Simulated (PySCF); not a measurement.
## Electronic structure of C$_{5}$H$_{8}$ (SMILES CC=C1CC1) in real space

```xyz
13

C     2.0392    0.1546    0.0970
C     0.8279   -0.7199    0.0001
C    -0.3999   -0.2656   -0.0317
C    -1.8384   -0.5273   -0.1074
C    -1.3018    0.8889   -0.0167
H     2.6908   -0.0093   -0.7611
H     2.6077   -0.0850    0.9956
H     1.7536    1.2029    0.1296
H     1.0134   -1.7864   -0.0448
H    -2.2593   -0.8576   -1.0472
H    -2.3378   -0.9434    0.7568
H    -1.4396    1.4327    0.9078
H    -1.3603    1.5159   -0.8958
```

Geometry: GFN2-xTB.

Computed with PySCF 2.14.0, PBE0/def2-SVPD, SCF density, gas phase.

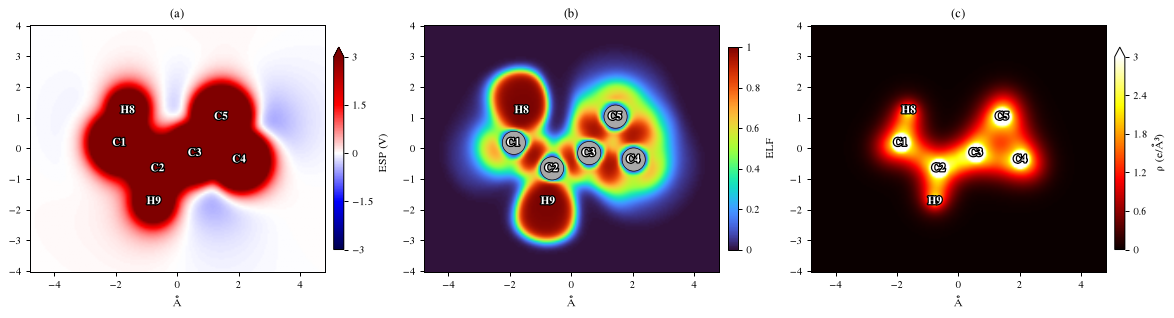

Figure 1. (a) electrostatic potential; (b) electron localisation function; (c) total electron density on the plane of atoms C4, C3 and C5. Grey discs cover the atomic cores in the ELF map.

### Interpret the plot.

The section cuts through C and H sites.
C–C (1.31 Å): the density is about 2.3 e/Å³ at the midpoint; the ELF peaks at about 0.90 between the atoms: a multiple bond.
C–H (1.09 Å): the density is about 2 e/Å³ at the midpoint; the ELF climbs to about 1 towards the hydrogen, as it does in any bond to H (a covalent bond by its length).
C–C (1.46 Å): ρ is about 1.7 e/Å³ halfway; the ELF peaks at about 0.90 between the atoms; a shared electron pair.
C–C (1.52 Å): ρ is about 1.6 e/Å³ halfway; the ELF peaks at about 0.85 between the atoms; a covalent bond.
In this plane, outside the dense part of the molecule, the potential is most negative (−0.5 V) near C4.

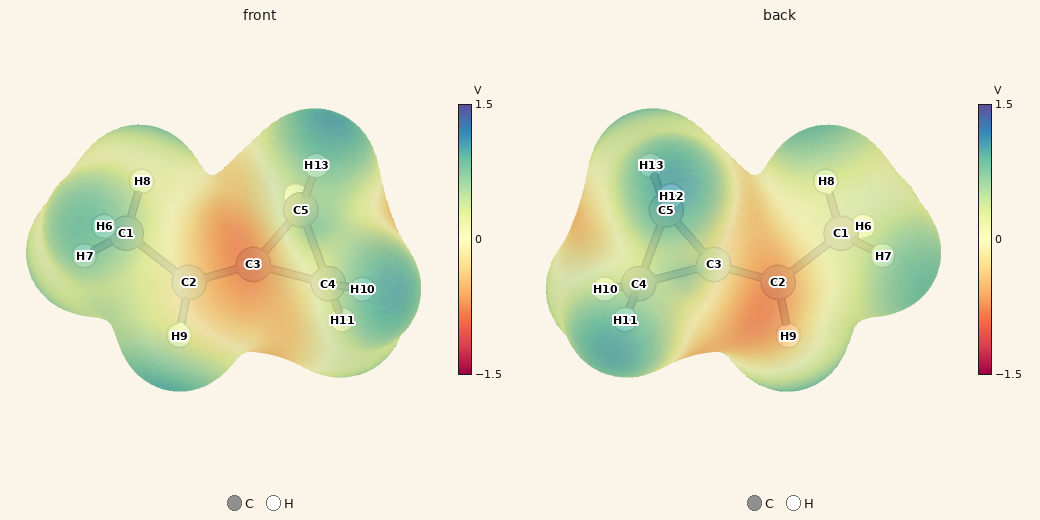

Figure 2. The electrostatic potential painted on the density surface at 0.004 e/bohr³, seen from the front and from behind; red is negative and blue positive.

### Where is the surface potential most negative and most positive?

The most negative region (about −0.8 V) lies over the π face of C2 and C3, the most positive (about +1.0 V) over H10, H11, H12 and H13.

### How polar is the molecule by this calculation?

Its dipole moment is 0.13 D.

Time and hardware: the TDDFT PBE0/def2-SVPD run behind this (13 atoms in its input) took 16 s of wall time on one thread of Intel Xeon Platinum 8488C, with a peak memory of 0.71 GiB. The host was shared with other jobs.
